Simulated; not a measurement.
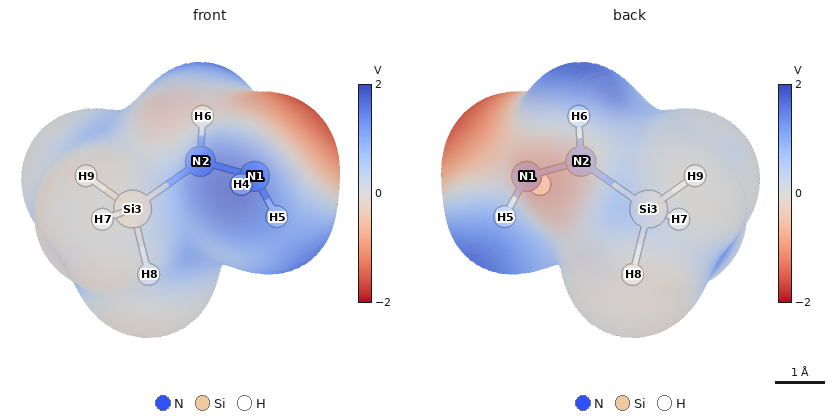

The picture shows: H6N2Si. The electrostatic potential painted on the density surface at 0.002 e/bohr³, seen from the front and from behind; the colour scale runs from red (negative) to blue (positive).

Geometry: PBE0-D4/def2-TZVP.

These are results of an electronic-structure code, RKS PBE0-D4/def2-TZVPP, not measurements.

```xyz
9

N    -0.5588    0.9250   -1.2031
N    -0.2855    0.7082    0.1597
Si    0.4084   -0.7366    0.7675
H     0.2679    0.7613   -1.7675
H    -1.2905    0.2976   -1.5156
H    -0.3775    1.5493    0.7018
H     1.7292   -1.0400    0.1396
H    -0.4698   -1.9073    0.4845
H     0.5765   -0.5573    2.2330
```

Question: Where is the surface potential most negative and most positive?

Answer: The most negative region (about −1.5 V, or −35 kcal/mol for a unit charge) lies over N1, the most positive (about +1.6 V, or +37 kcal/mol for a unit charge) over H6. N1 is a likely acceptor of a hydrogen bond.

A run of the PBE0-D4/def2-TZVPP single point behind this (9 atoms in its input) took 1.6 s of wall time on 2 threads (processor not recorded). The program was a development build.
